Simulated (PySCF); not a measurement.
# C4H5NO: NMR shifts, electronic excitations and K edges in gas and solvents

Aim: compute the NMR shifts, electronic excitations and K edges of C4H5NO (`C#CC(=O)NC`), and see what a dielectric continuum does where one was used.

Computed with PySCF 2.14.0, with density-fitted response routines of our own, on a single molecule, in the gas phase or a continuum. Atoms count from 0, in the outputs and in this text.

## 1. Starting geometry

11 atoms, charge 0, multiplicity 1; geometry from: GFN2-xTB.

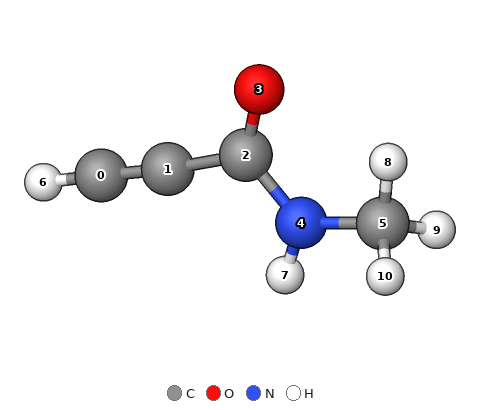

As it starts; carbon grey, oxygen red, nitrogen blue, hydrogen white, atoms numbered; sticks join atoms by distance.

## 2. Optimising the geometry at PBE0-D3(BJ)/def2-SVP

Job settings and geometry (Å):

```
{"job": {"xc": "PBE0", "basis": "def2-SVP", "d3": "d3bj", "grid": 1, "kind": "geom"}, "charge": 0, "multiplicity": 1}
C      2.942693    -0.105320    -0.302491
C      1.800692    -0.091993     0.063801
C      0.457508    -0.083743     0.608175
O      0.223978    -0.185183     1.793038
N     -0.490999     0.050647    -0.350826
C     -1.896982     0.093346    -0.039284
H      3.936604    -0.115461    -0.642553
H     -0.210750     0.130682    -1.315394
H     -1.993158    -0.007424     1.040790
H     -2.428412    -0.725620    -0.528244
H     -2.335750     1.042739    -0.352976
```

Log:

```text
step   0  E = -284.81072106  max force = 0.019524
step   1  E = -284.81204816  max force = 0.004010
step   2  E = -284.81206087  max force = 0.001709
step   3  E = -284.81207427  max force = 0.001245
step   4  E = -284.81207717  max force = 0.000325
optimisation converged
```

Wall time 14 s (1 thread, shared host).

Along the way:

```csv
step,energy from step 0 (eV),largest force component (eV/Å)
0,0.0000,1.0040
1,-0.0361,0.2062
2,-0.0365,0.0879
3,-0.0368,0.0640
4,-0.0369,0.0167
```

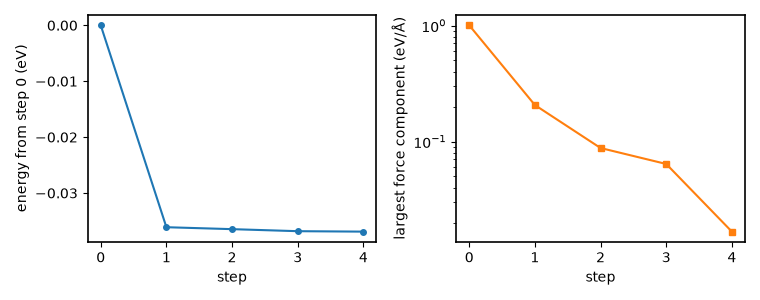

Energy and largest force along the relaxation.

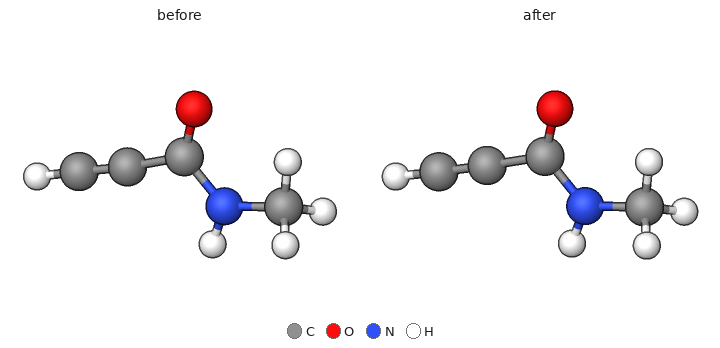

Before and after, at one scale.

Close pairs (by a distance rule), those that changed most:

```csv
bond,before (Å),after (Å),change (Å)
C0–H6,1.051,1.075,+0.025
C1–C2,1.449,1.464,+0.015
C0–C1,1.199,1.211,+0.012
C5–H10,1.092,1.102,+0.010
C5–H9,1.092,1.102,+0.010
C5–H8,1.089,1.098,+0.009
C2–N4,1.356,1.360,+0.004
N4–H7,1.008,1.011,+0.004
```

The end geometry stands in the next job.

```csv
at the end point,value
point group (found at 0.08 Å tolerance),Cs
"rotational constants (GHz, main isotopes)","8.927, 2.348, 1.881"
dipole moment (D),3.83
```

## 3. Nuclear shieldings: PBE0/pcSseg-1 in dichloromethane

Job settings and geometry (Å):

```
{"job": {"kind": "nmr", "xc": "PBE0", "basis": "pcSseg-1", "solvent": "dichloromethane", "pop": true}, "charge": 0, "multiplicity": 1}
C      3.040597    -0.058287    -0.197761
C      1.899626    -0.048626     0.208099
C      0.532592    -0.038510     0.733136
O      0.294563    -0.136357     1.919319
N     -0.412753     0.089267    -0.235611
C     -1.817880     0.128709     0.065378
H      4.060011    -0.069057    -0.539504
H     -0.100409     0.166781    -1.194409
H     -1.925316     0.026866     1.152948
H     -2.360140    -0.697043    -0.422963
H     -2.273074     1.082599    -0.247089
```

Level: GIAO PBE0/pcSseg-1 NMR shielding, non-relativistic, IEF-PCM dichloromethane.

Log:

```text
coarse grid: 9592 points
cycle   1  E = -284.8213287030  dE =  9.369e-01  |g| = 8.227e-01  |ddm| = 3.092e+00
cycle   2  E = -284.4410061658  dE =  3.803e-01  |g| = 1.620e+00  |ddm| = 2.159e+00
cycle   3  E = -284.9447271118  dE = -5.037e-01  |g| = 1.827e-01  |ddm| = 1.600e+00
cycle   4  E = -284.9513563378  dE = -6.629e-03  |g| = 7.086e-02  |ddm| = 1.716e-01
cycle   5  E = -284.9522867825  dE = -9.304e-04  |g| = 2.161e-02  |ddm| = 5.042e-02
cycle   6  E = -284.9523938215  dE = -1.070e-04  |g| = 4.180e-03  |ddm| = 1.843e-02
cycle   7  E = -284.9523968775  dE = -3.056e-06  |g| = 2.065e-03  |ddm| = 3.965e-03
final grid: 93896 points
cycle   8  E = -284.9967112410  dE = -7.416e-06  |g| = 1.229e-02  |ddm| = 4.218e-02
cycle   9  E = -284.9966310312  dE =  8.021e-05  |g| = 2.374e-02  |ddm| = 2.659e-02
cycle  10  E = -284.9967413218  dE = -1.103e-04  |g| = 1.447e-03  |ddm| = 1.806e-02
cycle  11  E = -284.9967417870  dE = -4.653e-07  |g| = 1.830e-04  |ddm| = 1.032e-03
cycle  12  E = -284.9967417915  dE = -4.405e-09  |g| = 1.188e-04  |ddm| = 2.218e-04
cycle  13  E = -284.9967417943  dE = -2.808e-09  |g| = 5.253e-05  |ddm| = 1.063e-04
cycle  14  E = -284.9967417949  dE = -6.341e-10  |g| = 8.970e-06  |ddm| = 3.714e-05
converged SCF energy = -284.9967417949

GIAO shielding tensors (ppm)
atom      isotropic    diamagn.    paramagn.     s11        s22        s33       span
  0 C      103.442     256.105    -152.663     32.955     41.315    236.056    203.101
  1 C      104.165     255.110    -150.946     -0.668     17.832    295.330    295.998
  2 C       30.268     245.799    -215.531    -62.710     63.112     90.404    153.114
  3 O      -42.746     402.671    -445.417   -328.332   -162.350    362.446    690.779
  4 N      126.193     329.631    -203.438      9.969    158.303    210.307    200.339
  5 C      159.549     243.947     -84.397    129.307    164.598    184.743     55.436
  6 H       28.219      31.255      -3.036     23.556     23.894     37.209     13.654
  7 H       25.769      33.660      -7.891     19.618     28.114     29.574      9.955
  8 H       27.291      28.785      -1.494     23.107     27.691     31.076      7.969
  9 H       28.725      27.586       1.139     23.434     26.810     35.931     12.497
 10 H       28.726      27.469       1.256     23.419     26.807     35.951     12.532
```

Wall time 7.9 s (1 thread, shared host).

Shifts follow as δ = σ(reference) − σ, with reference shieldings (ppm) from runs at the same level and on the same kind of geometry: 1H TMS 31.24, 13C TMS 185.3, 15N NH3 268.2, 17O H2O 342.0. The references are single molecules in the same continuum, so shifts against H2O, NH3, PH3, H3PO4 or CFCl3 are not on the usual liquid scales and can be off by tens of ppm. Atoms listed in one row are averaged.

```csv
atoms,environment,σ (ppm),δ (ppm)
C2,amide carbonyl carbon,30.3,155.1
C0,terminal alkyne carbon,103.4,81.9
C1,alkyne carbon,104.2,81.2
C5,methyl carbon bonded to N,159.5,25.8
H7,hydrogen on an amide-type nitrogen,25.77,5.47
H6,hydrogen on a terminal alkyne carbon,28.22,3.02
"H8, H9, H10",hydrogen on a methyl carbon bonded to N,28.25,3.00
O3,amide-type carbonyl oxygen,-42.7,384.8
N4,amide-type nitrogen,126.2,142.0
```

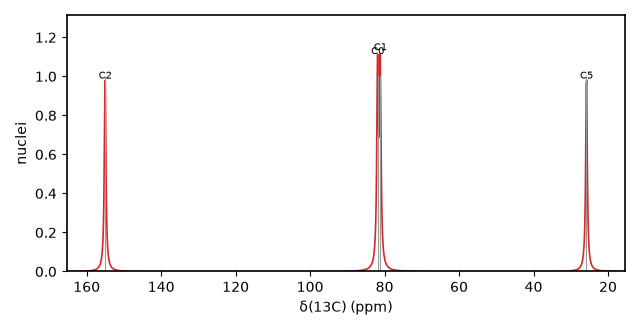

13C lines at the computed shifts, without couplings. Lines are broadened to a width of 0.52 ppm (Lorentzian).

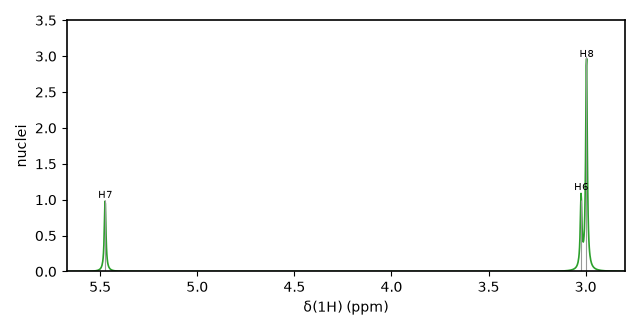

1H lines at the computed shifts, without couplings. Lines are broadened to a width of 0.01 ppm (Lorentzian).

The run also stored atomic charges by several schemes (e):

```csv
atoms,Mulliken,IAO,Hirshfeld,ESP fit
C0,-0.25,-0.18,-0.08,-0.22
C1,0.19,-0.10,-0.07,-0.34
C2,0.38,0.42,0.17,0.81
O3,-0.47,-0.53,-0.32,-0.59
N4,-0.50,-0.31,-0.09,-0.53
C5,-0.10,-0.31,-0.06,-0.08
```

Mulliken charges:

```csv
atom,value (e)
C0,-0.25
C1,0.19
C2,0.38
O3,-0.47
N4,-0.50
C5,-0.10
H6,0.11
H7,0.23
H8,0.14
H9,0.14
H10,0.14
```

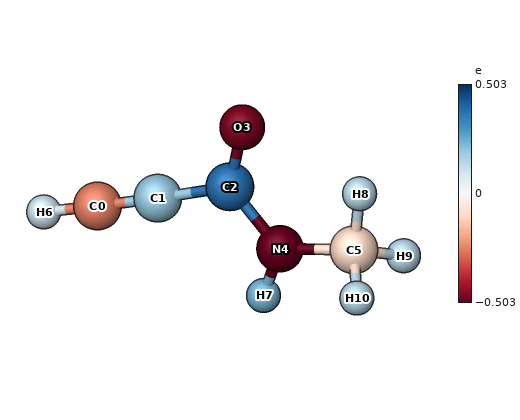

Mulliken charges, as colours on the atoms.

Mayer bond orders: C0–C1 2.41, C1–C2 0.92, C2–O3 1.85, C2–N4 1.23, N4–C5 0.93.

## 4. NMR shieldings: PBE0/pcSseg-1 in dimethylsulfoxide

Settings changed since step 3:

```diff
@@ -1,2 +1,2 @@
-{"job": {"kind": "nmr", "xc": "PBE0", "basis": "pcSseg-1", "solvent": "dichloromethane", "pop": true}, "charge": 0, "multiplicity": 1}
+{"job": {"kind": "nmr", "xc": "PBE0", "basis": "pcSseg-1", "solvent": "dimethylsulfoxide", "pop": false}, "charge": 0, "multiplicity": 1}
 C      3.040597    -0.058287    -0.197761
```

Level: GIAO PBE0/pcSseg-1 NMR shielding, non-relativistic, IEF-PCM dimethylsulfoxide.

Log:

```text
coarse grid: 9592 points
cycle   1  E = -284.8254520424  dE =  9.328e-01  |g| = 8.192e-01  |ddm| = 3.092e+00
cycle   2  E = -284.4680932421  dE =  3.574e-01  |g| = 1.585e+00  |ddm| = 2.086e+00
cycle   3  E = -284.9470912096  dE = -4.790e-01  |g| = 1.795e-01  |ddm| = 1.535e+00
cycle   4  E = -284.9534652386  dE = -6.374e-03  |g| = 6.901e-02  |ddm| = 1.657e-01
cycle   5  E = -284.9543476221  dE = -8.824e-04  |g| = 2.090e-02  |ddm| = 4.889e-02
cycle   6  E = -284.9544480025  dE = -1.004e-04  |g| = 4.008e-03  |ddm| = 1.769e-02
cycle   7  E = -284.9544508353  dE = -2.833e-06  |g| = 1.981e-03  |ddm| = 3.851e-03
final grid: 93896 points
cycle   8  E = -284.9987547804  dE = -8.399e-06  |g| = 1.208e-02  |ddm| = 4.230e-02
cycle   9  E = -284.9986802133  dE =  7.457e-05  |g| = 2.306e-02  |ddm| = 2.571e-02
cycle  10  E = -284.9987837928  dE = -1.036e-04  |g| = 1.419e-03  |ddm| = 1.734e-02
cycle  11  E = -284.9987842401  dE = -4.473e-07  |g| = 1.859e-04  |ddm| = 1.012e-03
cycle  12  E = -284.9987842445  dE = -4.387e-09  |g| = 1.221e-04  |ddm| = 2.213e-04
cycle  13  E = -284.9987842476  dE = -3.043e-09  |g| = 5.171e-05  |ddm| = 1.069e-04
cycle  14  E = -284.9987842482  dE = -6.101e-10  |g| = 8.987e-06  |ddm| = 3.663e-05
converged SCF energy = -284.9987842482

GIAO shielding tensors (ppm)
atom      isotropic    diamagn.    paramagn.     s11        s22        s33       span
  0 C      102.786     255.821    -153.035     32.065     40.511    235.781    203.716
  1 C      104.282     255.113    -150.831     -0.389     17.922    295.312    295.700
  2 C       29.971     245.878    -215.906    -62.090     61.436     90.569    152.659
  3 O      -35.705     402.993    -438.698   -315.902   -153.725    362.513    678.415
  4 N      124.456     329.665    -205.209      6.117    158.856    208.394    202.278
  5 C      159.489     243.969     -84.481    129.228    164.596    184.642     55.415
  6 H       28.115      31.168      -3.053     23.436     23.772     37.136     13.700
  7 H       25.596      33.530      -7.933     19.471     27.928     29.389      9.918
  8 H       27.354      28.854      -1.501     23.166     27.780     31.115      7.949
  9 H       28.681      27.531       1.150     23.409     26.738     35.895     12.485
 10 H       28.682      27.415       1.267     23.395     26.736     35.914     12.519
```

Wall time 6.6 s (1 thread, shared host).

Key values: δ C2 155.5, C0 82.7, C1 81.2, C5 26.0, H7 5.64, H6 3.12 ppm.

## 5. TDDFT and polarisability: CAM-B3LYP/def2-SVPD

Settings changed since step 4:

```diff
@@ -1,2 +1,2 @@
-{"job": {"kind": "nmr", "xc": "PBE0", "basis": "pcSseg-1", "solvent": "dimethylsulfoxide", "pop": false}, "charge": 0, "multiplicity": 1}
+{"job": {"kind": "uv", "xc": "CAM-B3LYP", "basis": "def2-SVPD", "dynamic": true, "nstates": 6, "ntriplets": 0}, "charge": 0, "multiplicity": 1}
 C      3.040597    -0.058287    -0.197761
```

With the program's defaults for keys left out, this is: TDDFT CAM-B3LYP/def2-SVPD, vertical, gas phase, core orbitals frozen in the response.

Log:

```text
coarse grid: 9592 points
cycle   1  E = -284.8010016313  dE =  1.015e+00  |g| = 8.584e-01  |ddm| = 9.347e+00
cycle   2  E = -284.4716149581  dE =  3.294e-01  |g| = 1.591e+00  |ddm| = 3.207e+00
cycle   3  E = -284.9564118194  dE = -4.848e-01  |g| = 1.142e-01  |ddm| = 1.774e+00
cycle   4  E = -284.9587961850  dE = -2.384e-03  |g| = 6.277e-02  |ddm| = 2.647e-01
cycle   5  E = -284.9595942036  dE = -7.980e-04  |g| = 1.274e-02  |ddm| = 1.409e-01
cycle   6  E = -284.9596351556  dE = -4.095e-05  |g| = 4.452e-03  |ddm| = 3.472e-02
cycle   7  E = -284.9596407479  dE = -5.592e-06  |g| = 1.816e-03  |ddm| = 1.421e-02
final grid: 93896 points
cycle   8  E = -285.0164328448  dE = -2.365e-05  |g| = 4.253e-03  |ddm| = 9.208e-02
cycle   9  E = -285.0164278539  dE =  4.991e-06  |g| = 6.591e-03  |ddm| = 1.406e-02
cycle  10  E = -285.0164369975  dE = -9.144e-06  |g| = 5.193e-04  |ddm| = 7.418e-03
cycle  11  E = -285.0164370555  dE = -5.807e-08  |g| = 1.800e-04  |ddm| = 9.229e-04
cycle  12  E = -285.0164370633  dE = -7.760e-09  |g| = 7.383e-05  |ddm| = 4.346e-04
cycle  13  E = -285.0164370646  dE = -1.275e-09  |g| = 2.083e-05  |ddm| = 1.278e-04
cycle  14  E = -285.0164370647  dE = -1.028e-10  |g| = 1.266e-05  |ddm| = 5.047e-05
converged SCF energy = -285.0164370647

Static polarisability (au): isotropic 59.601, principal 40.280 55.712 82.811

Singlet excitations
state   eV       nm        f      main configurations
  1   5.0865    243.8   0.00003   H-1->L 0.95
  2   5.9361    208.9   0.00003   H-3->L 0.93
  3   6.1928    200.2   0.11261   H-2->L 0.46, H->L 0.29
  4   6.4225    193.0   0.10502   H->L 0.65, H-2->L 0.21
  5   6.8129    182.0   0.00000   H-2->L+2 0.51, H-2->L+3 0.28
  6   6.9462    178.5   0.00221   H->L+1 0.89
```

It took 14 s on 1 thread, shared host.

Frontier orbitals and where they lie:

```csv
orbital,eV,atoms
HOMO−3,-10.31,"C1 36 %, C0 34 %, O3 13 %"
HOMO−2,-9.98,"C0 38 %, C1 38 %, O3 12 %"
HOMO−1,-9.33,"O3 62 %, C1 13 %, C0 11 %"
HOMO,-9.11,"N4 46 %, O3 23 %, C5 9 %"
LUMO,0.14,"C0 23 %, C2 20 %, C1 20 %"
LUMO+1,1.09,"C5 22 %, H7 16 %, C0 13 %"
LUMO+2,1.58,"C0 33 %, C1 19 %, H6 11 %"
```

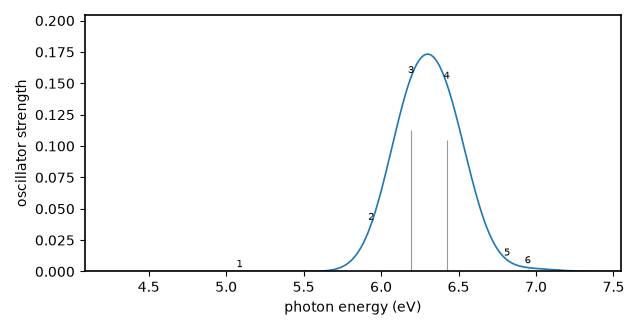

Absorption spectrum from the 6 singlet states computed; above the last one it falls off for lack of states. Lines are broadened to a width of 0.40 eV (Gaussian).

Ground-state properties from the same run:

```csv
property,computed
dipole moment (D),3.97
polarisability (Å³),8.83
HOMO–LUMO gap (eV),9.25
−ε(HOMO) (eV),9.11
C6 with itself (au),1426
```

## 6. TDDFT and polarisability: CAM-B3LYP/def2-SVPD in dichloromethane

Settings changed since step 5:

```diff
@@ -1,2 +1,2 @@
-{"job": {"kind": "uv", "xc": "CAM-B3LYP", "basis": "def2-SVPD", "dynamic": true, "nstates": 6, "ntriplets": 0}, "charge": 0, "multiplicity": 1}
+{"job": {"kind": "uv", "xc": "CAM-B3LYP", "basis": "def2-SVPD", "solvent": "dichloromethane", "nstates": 6, "ntriplets": 0}, "charge": 0, "multiplicity": 1}
 C      3.040597    -0.058287    -0.197761
```

With the program's defaults for keys left out, this is: TDDFT CAM-B3LYP/def2-SVPD, vertical, IEF-PCM dichloromethane (non-equilibrium linear response), core orbitals frozen in the response.

Log:

```text
coarse grid: 9592 points
cycle   1  E = -284.8305800358  dE =  9.855e-01  |g| = 8.282e-01  |ddm| = 9.378e+00
cycle   2  E = -284.6203302455  dE =  2.102e-01  |g| = 1.372e+00  |ddm| = 2.929e+00
cycle   3  E = -284.9694053492  dE = -3.491e-01  |g| = 1.018e-01  |ddm| = 1.566e+00
cycle   4  E = -284.9712559186  dE = -1.851e-03  |g| = 5.392e-02  |ddm| = 2.294e-01
cycle   5  E = -284.9718432828  dE = -5.874e-04  |g| = 1.017e-02  |ddm| = 1.287e-01
cycle   6  E = -284.9718692676  dE = -2.598e-05  |g| = 3.297e-03  |ddm| = 3.048e-02
cycle   7  E = -284.9718725316  dE = -3.264e-06  |g| = 1.071e-03  |ddm| = 1.118e-02
final grid: 93896 points
cycle   8  E = -285.0286083069  dE = -2.497e-05  |g| = 3.342e-03  |ddm| = 9.296e-02
cycle   9  E = -285.0286065230  dE =  1.784e-06  |g| = 4.708e-03  |ddm| = 1.155e-02
cycle  10  E = -285.0286109420  dE = -4.419e-06  |g| = 4.714e-04  |ddm| = 4.856e-03
cycle  11  E = -285.0286109883  dE = -4.624e-08  |g| = 1.911e-04  |ddm| = 8.988e-04
cycle  12  E = -285.0286109963  dE = -8.021e-09  |g| = 7.730e-05  |ddm| = 4.053e-04
cycle  13  E = -285.0286109977  dE = -1.441e-09  |g| = 2.221e-05  |ddm| = 1.419e-04
cycle  14  E = -285.0286109979  dE = -1.541e-10  |g| = 1.101e-05  |ddm| = 5.819e-05
converged SCF energy = -285.0286109979

Static polarisability (au): isotropic 75.109, principal 50.801 72.935 101.590

Singlet excitations
state   eV       nm        f      main configurations
  1   5.2746    235.1   0.00002   H-1->L 0.96
  2   5.9856    207.1   0.00028   H-3->L 0.93
  3   6.0737    204.1   0.22685   H->L 0.66, H-2->L 0.20
  4   6.4089    193.5   0.09066   H-2->L 0.50, H->L 0.29, H-1->L+2 0.08
  5   6.8478    181.1   0.00021   H-2->L+2 0.52, H-2->L+3 0.16, H->L+2 0.14
  6   7.1649    173.0   0.00847   H->L+1 0.87
```

Wall time 15 s (1 thread, shared host).

This run: HOMO -9.05 eV, LUMO 0.10 eV; lowest singlet 5.27 eV.

## 7. Ultraviolet spectrum: CAM-B3LYP/def2-SVPD in dimethylsulfoxide

Settings changed since step 6:

```diff
@@ -1,2 +1,2 @@
-{"job": {"kind": "uv", "xc": "CAM-B3LYP", "basis": "def2-SVPD", "solvent": "dichloromethane", "nstates": 6, "ntriplets": 0}, "charge": 0, "multiplicity": 1}
+{"job": {"kind": "uv", "xc": "CAM-B3LYP", "basis": "def2-SVPD", "solvent": "dimethylsulfoxide", "nstates": 6, "ntriplets": 0}, "charge": 0, "multiplicity": 1}
 C      3.040597    -0.058287    -0.197761
```

Method: TDDFT CAM-B3LYP/def2-SVPD, vertical, IEF-PCM dimethylsulfoxide (non-equilibrium linear response), core orbitals frozen in the response.

Log:

```text
coarse grid: 9592 points
cycle   1  E = -284.8348222311  dE =  9.813e-01  |g| = 8.245e-01  |ddm| = 9.383e+00
cycle   2  E = -284.6367026625  dE =  1.981e-01  |g| = 1.346e+00  |ddm| = 2.899e+00
cycle   3  E = -284.9716493485  dE = -3.349e-01  |g| = 1.003e-01  |ddm| = 1.547e+00
cycle   4  E = -284.9734385619  dE = -1.789e-03  |g| = 5.280e-02  |ddm| = 2.255e-01
cycle   5  E = -284.9740013564  dE = -5.628e-04  |g| = 9.854e-03  |ddm| = 1.259e-01
cycle   6  E = -284.9740255897  dE = -2.423e-05  |g| = 3.134e-03  |ddm| = 2.980e-02
cycle   7  E = -284.9740285364  dE = -2.947e-06  |g| = 9.032e-04  |ddm| = 1.033e-02
final grid: 93896 points
cycle   8  E = -285.0307539878  dE = -2.517e-05  |g| = 3.149e-03  |ddm| = 9.314e-02
cycle   9  E = -285.0307526069  dE =  1.381e-06  |g| = 4.359e-03  |ddm| = 1.108e-02
cycle  10  E = -285.0307563512  dE = -3.744e-06  |g| = 4.716e-04  |ddm| = 4.357e-03
cycle  11  E = -285.0307563974  dE = -4.624e-08  |g| = 1.899e-04  |ddm| = 9.044e-04
cycle  12  E = -285.0307564056  dE = -8.188e-09  |g| = 7.354e-05  |ddm| = 4.075e-04
cycle  13  E = -285.0307564069  dE = -1.314e-09  |g| = 2.118e-05  |ddm| = 1.344e-04
cycle  14  E = -285.0307564071  dE = -1.531e-10  |g| = 1.108e-05  |ddm| = 5.887e-05
converged SCF energy = -285.0307564071

Static polarisability (au): isotropic 78.198, principal 53.362 76.636 104.595

Singlet excitations
state   eV       nm        f      main configurations
  1   5.3076    233.6   0.00002   H-1->L 0.96
  2   5.9987    206.7   0.00079   H-3->L 0.93
  3   6.0534    204.8   0.23994   H->L 0.70, H-2->L 0.18
  4   6.4140    193.3   0.08988   H-2->L 0.53, H->L 0.26, H-1->L+2 0.08
  5   6.8519    180.9   0.00031   H-2->L+2 0.49, H->L+2 0.15, H-2->L+3 0.15
  6   7.1849    172.6   0.01000   H->L+1 0.87
```

It took 12 s on 1 thread, shared host.

This run: HOMO -9.05 eV, LUMO 0.08 eV; lowest singlet 5.31 eV.

[end of part 1 of 2]
